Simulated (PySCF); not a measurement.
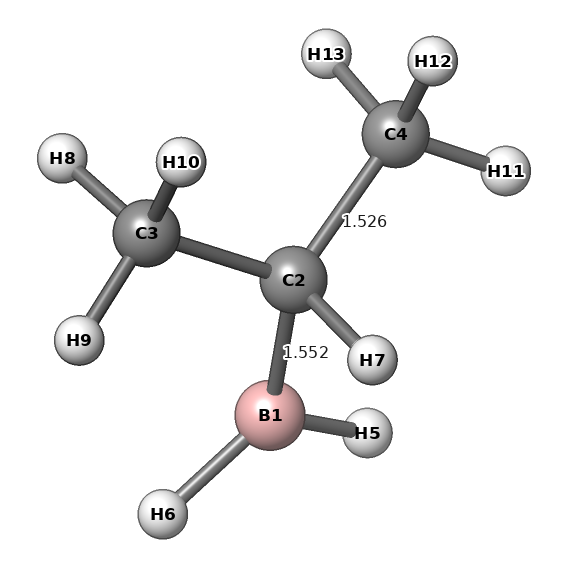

Bond lengths are marked in Å; every bond is drawn as one stick. The computed structure is the end point of a PBE0-D3(BJ)/def2-SVP optimisation. No frequency run is at hand to confirm it as a minimum.

**Which of the marked bonds are single, double, triple or aromatic?**

B1–C2 single; C2–C4 single.

**Write the SMILES.**

BC(C)C

The PBE0-D3(BJ)/def2-SVP geometry optimisation behind this (13 atoms in its input) took 19 s on one thread of Arm Neoverse V1, with a peak memory of 0.41 GiB. The host was shared, so the time is rough.
